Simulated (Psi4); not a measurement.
# C3HO (SMILES [C]#CC=O): UB3LYP/6-31G(d) (spherical functions)

What is the vertical electron affinity of C3HO at UB3LYP/6-31G* (spherical functions)? 

The results are computed with Psi4 1.11.

1 further run of the same task is left out (it didn't finish).

## Step 1: The structure to begin with

The species is C3HO (5 atoms), meant as a doublet with charge 0. As SMILES, `[C]#CC=O`. The coordinates come from a GFN2-xTB relaxation.

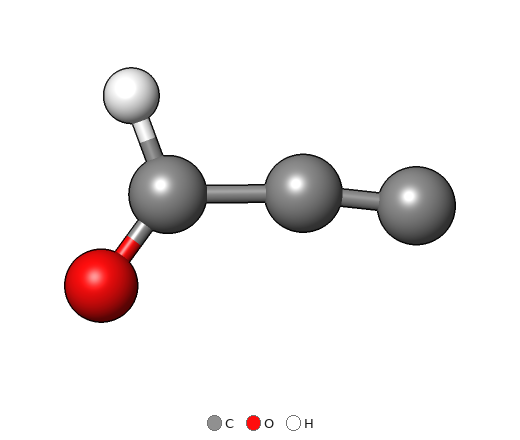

The structure, seen from a chosen angle (carbon grey, oxygen red, hydrogen white).

## Step 2: Energy and gradient at UB3LYP/6-31G(d) (spherical functions)

File run_ase.py:

```python
import numpy as np
from ase.calculators.psi4 import Psi4
from ase import Atoms

a = Atoms(['C', 'C', 'C', 'O', 'H'], positions=[
    [0.611360, -1.277770, 1.466310],
    [0.305480, -0.490630, 0.608040],
    [-0.201080, 0.357310, -0.429660],
    [-1.240360, 0.243230, -1.001700],
    [0.524600, 1.167860, -0.642990],
])
calc = Psi4(atoms=a, method='b3lyp', basis='6-31G*', memory='1600MB', num_threads=1, charge=0, multiplicity=2, label='c3ho', reference='uks')
calc.psi4.set_options({'puream': True, 'e_convergence': 1e-09, 'd_convergence': 1e-08, 'scf_type': 'pk', 'dft_radial_points': 99, 'dft_spherical_points': 590, 'maxiter': 200})
a.calc = calc

forces = a.get_forces()
print(f'energy: {a.get_potential_energy():.6f} eV')
print('forces / eV A^-1')
print(np.round(forces, 5))
```

Command:

```console
$ python run_ase.py
```

c3ho.dat:

```text
[...]
  Running in c1 symmetry.
[...]
  Nuclear repulsion =   83.323084733669958
[...]
  Multiplicity = 2
[...]
  Nalpha       = 14
  Nbeta        = 13
[...]
    Number of basis functions: 58
[...]
   @UKS iter   1:  -189.76219194404919   -3.79769e-01   9.43310e-03 ADIIS/DIIS
[...]
   @UKS iter  21:  -189.91908248887705   -1.10845e-12   3.26485e-09 DIIS
[...]
   @S^2 Observed:                7.708332976E-01
[...]
    Orbital Energies [Eh]
    ---------------------
    Alpha Occupied:
       1A    -19.183008     2A    -10.315218     3A    -10.268605
       4A    -10.222530     5A     -1.090735     6A     -0.808498
       7A     -0.695206     8A     -0.542778     9A     -0.478589
      10A     -0.435826    11A     -0.409207    12A     -0.325766
      13A     -0.323742    14A     -0.296666
    Alpha Virtual:
      15A     -0.087182    16A      0.011347    17A      0.096992
      18A      0.113261    19A      0.262686    20A      0.291166
      21A      0.359503    22A      0.473175    23A      0.477115
      24A      0.509137    25A      0.555604    26A      0.607987
[...]
  @UKS Final Energy:  -189.91908248887705
   => Energetics <=
    Nuclear Repulsion Energy =             83.3230847336699583
    One-Electron Energy =                -421.5719379081907618
    Two-Electron Energy =                 168.6437579704501957
    DFT Exchange-Correlation Energy =     -20.3139872848064194
    Empirical Dispersion Energy =           0.0000000000000000
    VV10 Nonlocal Energy =                  0.0000000000000000
    Total Energy =                       -189.9190824888770521
[...]
 Multipole Moments:
 ------------------------------------------------------------------------------------
     Multipole            Electronic (a.u.)      Nuclear  (a.u.)        Total (a.u.)
 ------------------------------------------------------------------------------------
 L = 1.  Multiply by 2.5417464519 to convert [e a0] to [Debye]
 Dipole X            :          0.0198742            0.6764440            0.6963182
 Dipole Y            :         -1.0716719            1.3069473            0.2352754
 Dipole Z            :          0.9121566           -0.6621062            0.2500504
 Magnitude           :                                                    0.7763625
[...]
  -Total Gradient:
     Atom            X                  Y                   Z
    ------   -----------------  -----------------  -----------------
       1       -0.011382443195     0.023322566720    -0.026913273688
       2        0.010363189352    -0.008667734467     0.013980678935
       3       -0.028841186455    -0.013531206136    -0.007283740824
       4        0.027858715403     0.003097854514     0.015344625862
       5        0.002004741088    -0.004223286113     0.004875150803
[...]
```

Standard output:

```text
energy: -5167.961467 eV
forces / eV A^-1
[[ 0.58531 -1.19929  1.38394]
 [-0.5329   0.44571 -0.71892]
 [ 1.48307  0.6958   0.37455]
 [-1.43255 -0.1593  -0.78905]
 [-0.10309  0.21717 -0.25069]]
```

Wall time 30 s (1 thread of Intel Xeon Platinum 8488C (Sapphire Rapids), shared host); peak memory 0.67 GiB.

## Step 3: The singlet anion: the energy at B3LYP/6-31G(d) (spherical functions)

File job.inp:

```
memory 1600 mb

molecule mol {
  -1 1
  C      1.15530296    -2.41463535     2.77092431
  C      0.57727354    -0.92715633     1.14902907
  C     -0.37998613     0.67521804    -0.81193973
  O     -2.34394070     0.45963809    -1.89293866
  H      0.99135032     2.20693555    -1.21507500
  units bohr
  symmetry c1
  no_reorient
  no_com
}

set {
  basis                6-31G*
  puream               true
  e_convergence        1e-09
  d_convergence        1e-08
  scf_type             pk
  dft_radial_points    99
  dft_spherical_points 590
}

e_tot = energy('b3lyp')
print_variables()
```

Command:

```console
$ psi4 -i job.inp -o job.out -n 1
```

job.out:

```text
[...]
  Running in c1 symmetry.
[...]
  Nuclear repulsion =   83.323084775169747
[...]
  Multiplicity = 1
[...]
  Nalpha       = 14
  Nbeta        = 14
[...]
    Number of basis functions: 58
[...]
   @RKS iter   1:  -189.74060933051715   -3.58186e-01   1.23275e-02 DIIS/ADIIS
[...]
   @RKS iter  12:  -190.02973374574685   -3.58114e-12   6.35948e-09 DIIS
[...]
    Orbital Energies [Eh]
    ---------------------
    Doubly Occupied:
       1A    -18.937138     2A    -10.073000     3A     -9.903567
       4A     -9.900153     5A     -0.854249     6A     -0.515284
       7A     -0.418839     8A     -0.297511     9A     -0.250158
      10A     -0.203625    11A     -0.066638    12A     -0.035504
      13A     -0.023722    14A     -0.008048
[...]
  @RKS Final Energy:  -190.02973374574685
   => Energetics <=
    Nuclear Repulsion Energy =             83.3230847751697468
    One-Electron Energy =                -428.9162446520897447
    Two-Electron Energy =                 176.1650222027666359
    DFT Exchange-Correlation Energy =     -20.6015960715934590
    Empirical Dispersion Energy =           0.0000000000000000
    VV10 Nonlocal Energy =                  0.0000000000000000
    Total Energy =                       -190.0297337457468529
[...]
 Multipole Moments:
 ------------------------------------------------------------------------------------
     Multipole            Electronic (a.u.)      Nuclear  (a.u.)        Total (a.u.)
 ------------------------------------------------------------------------------------
 L = 1.  Multiply by 2.5417464519 to convert [e a0] to [Debye]
 Dipole X            :          9.6901178           -9.6446331            0.0454847
 Dipole Y            :         11.7778556          -10.1154016            1.6624540
 Dipole Z            :         -3.6567289            2.2894976           -1.3672312
 Magnitude           :                                                    2.1529383
[...]
```

It took 11 s on 1 thread of Intel Xeon Platinum 8488C (Sapphire Rapids), shared host; peak memory 0.66 GiB.

## Step 4: Summary of results

At UB3LYP/6-31G* (spherical functions):

| quantity | value |
| --- | --- |
| doublet C3HO: total energy | -189.91908 Eh |
| doublet C3HO: dipole moment | 1.97 D |
| doublet C3HO: HOMO energy (highest over α and β) | -7.97 eV |
| doublet C3HO: LUMO energy (lowest over α and β) | -5.66 eV |
| doublet C3HO: ⟨S²⟩ | 0.771 |
| doublet C3HO: largest force on an atom | 1.923 eV/Å |
| singlet anion: total energy | -190.02973 Eh |
| singlet anion: HOMO energy | -0.22 eV |
| singlet anion: LUMO energy | 4.65 eV |
| singlet anion: HOMO–LUMO gap (to an unbound level, set by the basis) | 4.87 eV |
| vertical electron affinity (to the singlet anion) | 3.011 eV |

In words: At fixed nuclei the extra electron is bound by 3.01 eV (291 kJ/mol). The largest force (doublet C3HO) is 1.92 eV/Å: the shape isn't a stationary point for this species at this level.
